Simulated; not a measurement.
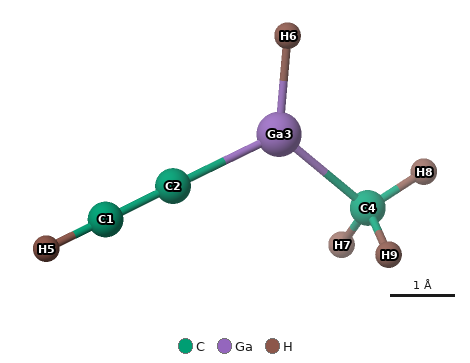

Fig. 1: The structure as given in the input (ball-and-stick view, seen at a tilt; atoms are numbered from 1 in the order of the input). Sticks mark near contacts.

# Frequency calculation, with input and output: C3H5Ga

- system: C3H5Ga
- method: PBE/def2-SVP, RKS

The geometry was optimised with PBE/def2-SVP. Figures and captions count atoms from 1; the log counts them from 0 in places.

Input
```yaml
crystal:
  periodic: [false, false, false]
  atoms:
    - symbol: C
      position_ang: [1.520028, 0.831351, -2.162952]
    - symbol: C
      position_ang: [0.956083, 0.748826, -1.069492]
    - symbol: Ga
      position_ang: [0.067584, 0.607684, 0.640682]
    - symbol: C
      position_ang: [-1.047443, -0.982061, 0.980824]
    - symbol: H
      position_ang: [2.016863, 0.907349, -3.122332]
    - symbol: H
      position_ang: [0.292839, 1.792110, 1.657059]
    - symbol: H
      position_ang: [-0.460453, -1.904509, 0.793357]
    - symbol: H
      position_ang: [-1.445284, -1.008249, 2.013024]
    - symbol: H
      position_ang: [-1.900116, -0.992601, 0.269929]
basis:
  gaussian:
    orbitals: def2-SVP
hamiltonian:
  xc: {name: PBE}
phonons:
  temperatures: {t_min: 298.15, t_max: 298.15, t_step: 1}
```

Launch command:
```bash
dft run input.yaml --threads 1 --pin off --max-ram 3480MiB --events-out events.jsonl --progress --plain --runs-dir runs
```

The program's output
```
Functional definition: PBE
  name "PBE"
  parameter kappa = 0.804
  parameter beta = 0.06672455060314922
  exchange = pbe_x(kappa = kappa, mu = beta*pi^2/3)
  correlation = pbe_c(beta = beta)
1119 factors; their error is unknown
mean field evaluation 1: about -55533.8156 eV, gradient 7.5e1 eV
mean field evaluation 2: about -55499.7783 eV, gradient 1.3e2 eV
mean field evaluation 4: about -55545.5566 eV, gradient 2.5e1 eV
mean field evaluation 8: about -55547.0661 eV, gradient 1.5e-1 eV
mean field evaluation 16: about -55547.0230 eV, gradient 3.3e-4 eV
mean field -55547.02298086 eV, -2041.3154434223 hartree, gradient 2.8e-5 eV, S^2 0.000000; 0 other end points of the search recorded, 0 dependent functions left out
the calculation of the forces begins
reference -55547.02301990 eV, -2041.3154448566 hartree; 27, 27 occupied and 72, 72 virtual orbitals, 1119 factors
these checks for a lower state are left out or cut short: stability, starts, cluster_reference, orbital_swaps, neighbouring_geometries, increment
1119 factors; their error is unknown
mean field -55547.02288403 eV, -2041.3154398636 hartree, gradient 2.0e-6 eV, S^2 0.000000; 0 other end points of the search recorded, 0 dependent functions left out
[... from here on the field's lines of each further geometry are left out, up to the last ...]
the calculation of the forces begins
reference -55547.02297148 eV, -2041.3154430774 hartree; 27, 27 occupied and 72, 72 virtual orbitals, 1119 factors
these checks for a lower state are left out or cut short: stability, starts, cluster_reference, orbital_swaps, neighbouring_geometries, increment
1119 factors; their error is unknown
mean field evaluation 352: about -55547.0229 eV, gradient 1.6e-6 eV
mean field -55547.02293444 eV, -2041.3154417163 hartree, gradient 1.6e-6 eV, S^2 0.000000; 0 other end points of the search recorded, 0 dependent functions left out
the calculation of the forces begins
reference -55547.02297347 eV, -2041.3154431506 hartree; 27, 27 occupied and 72, 72 virtual orbitals, 1119 factors
WARN: phonons: modes at or below zero, which the zero-point energy, F, S and C_V leave out: 1, the lowest at -26.61 cm⁻¹. A minimum has none, and a first-order saddle one
Total energy: -55547.02301990 eV, -2041.3154448566 hartree
Atom 0 at     1.520028     0.831351    -2.162952 Å, force     0.001288     0.000720    -0.001880 eV/Å
Atom 1 at     0.956083     0.748826    -1.069492 Å, force    -0.000880    -0.000814     0.000781 eV/Å
Atom 2 at     0.067584     0.607684     0.640682 Å, force    -0.000046    -0.000033     0.000804 eV/Å
Atom 3 at    -1.047443    -0.982061     0.980824 Å, force     0.000168     0.000649     0.000270 eV/Å
Atom 4 at     2.016863     0.907349    -3.122332 Å, force    -0.000391    -0.000478     0.000461 eV/Å
Atom 5 at     0.292839     1.792110     1.657059 Å, force     0.000109     0.001342     0.000776 eV/Å
Atom 6 at    -0.460453    -1.904509     0.793357 Å, force     0.000132    -0.001065    -0.000569 eV/Å
Atom 7 at    -1.445284    -1.008249     2.013024 Å, force     0.000278     0.000040    -0.000269 eV/Å
Atom 8 at    -1.900116    -0.992601     0.269929 Å, force    -0.000657    -0.000361    -0.000373 eV/Å
Dipole moment:    -0.079901    -0.138997    -0.011306 e Å
Vibrations: -26.61 106.23 189.73 271.34 391.81 467.82 559.52 612.24 667.94 684.80 721.74 747.45 1168.77 1374.17 1378.29 1919.81 2047.45 2976.73 3068.78 3098.37 3382.96 cm⁻¹, zero-point energy 1.601626 eV
```

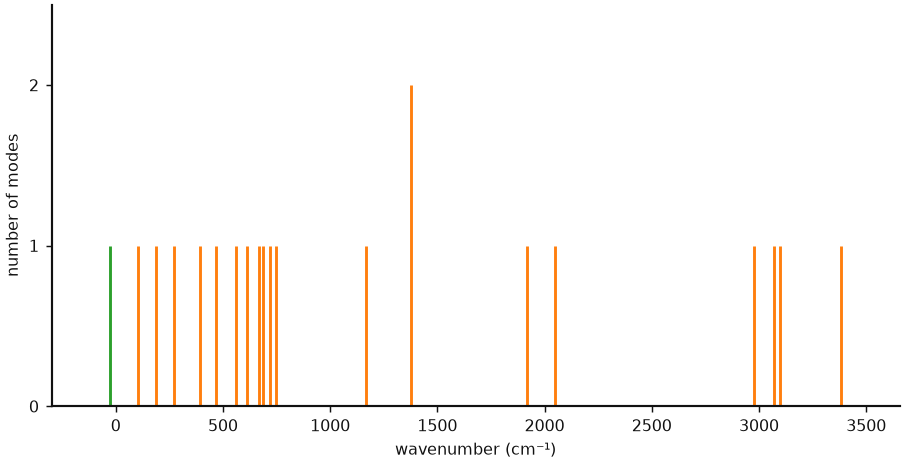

Fig. 2: Harmonic vibrational wavenumbers from the force constants; neighbouring modes closer than 15 cm⁻¹ are counted in one stick, and imaginary ones are drawn at negative wavenumbers. 21 modes from 27i to 3383 cm⁻¹, 1 imaginary beyond 8i (27i cm⁻¹): not a clean minimum; so soft a mode can be a shallow saddle, an incomplete relaxation or noise of the force constants.

Results in brief

| quantity | value |
| --- | --- |
| outcome | converged |
| total energy | −2041.315445 hartree |
| basis functions | 99 |
| largest force | 0.002 eV/Å |
| zero-point energy | 0.058859 hartree |
| dipole moment | 0.77 D |
| wavenumbers, lowest and highest | 27i and 3383 cm⁻¹ |
| hardware | 1 thread of Arm Neoverse V2, 24 GiB of memory available, shared host |
| wall time | 92 s |
| peak memory | 0.13 GiB |
